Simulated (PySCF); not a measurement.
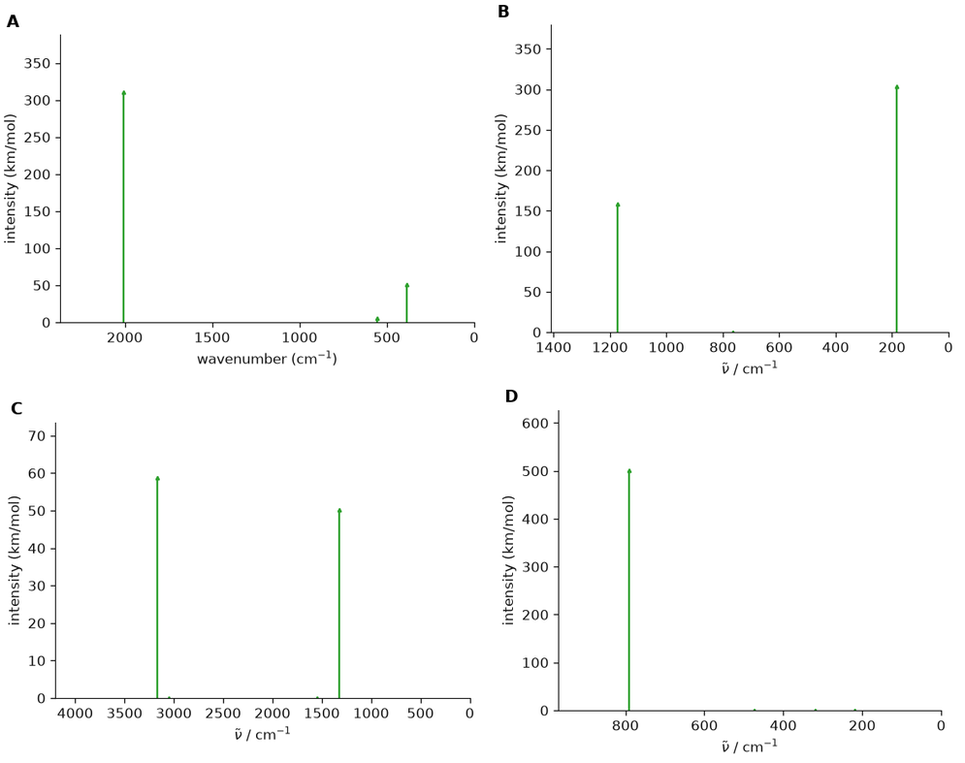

Unscaled harmonic wavenumbers and double-harmonic intensities, PBE0/def2-TZVP in PySCF, isolated molecule. Structures are the lowest points that the searches found. Degenerate modes count as one line, with their intensities summed.

Question: Which panel belongs to which molecule?
1. BOBr, singlet
2. CCl₄, singlet
3. AlF₂⁺, singlet
4. CH₄, singlet

Answer: A: 1 (most intense lines at 2007.4 and 386.1 cm⁻¹)
B: 3 (most intense lines at 182.8 and 1172.7 cm⁻¹)
C: 4 (most intense lines at 3169.6 and 1326.9 cm⁻¹)
D: 2 (most intense lines at 790.9 cm⁻¹)

Limits of at least one run: no scalar relativity.

Cost: 4 of the runs behind this (PySCF; inputs of 3 to 5 atoms) took 5.4 to 34 s of wall time each, on 2 to 4 threads of various Arm Neoverse and Intel Xeon processors. The hosts were shared with other jobs.
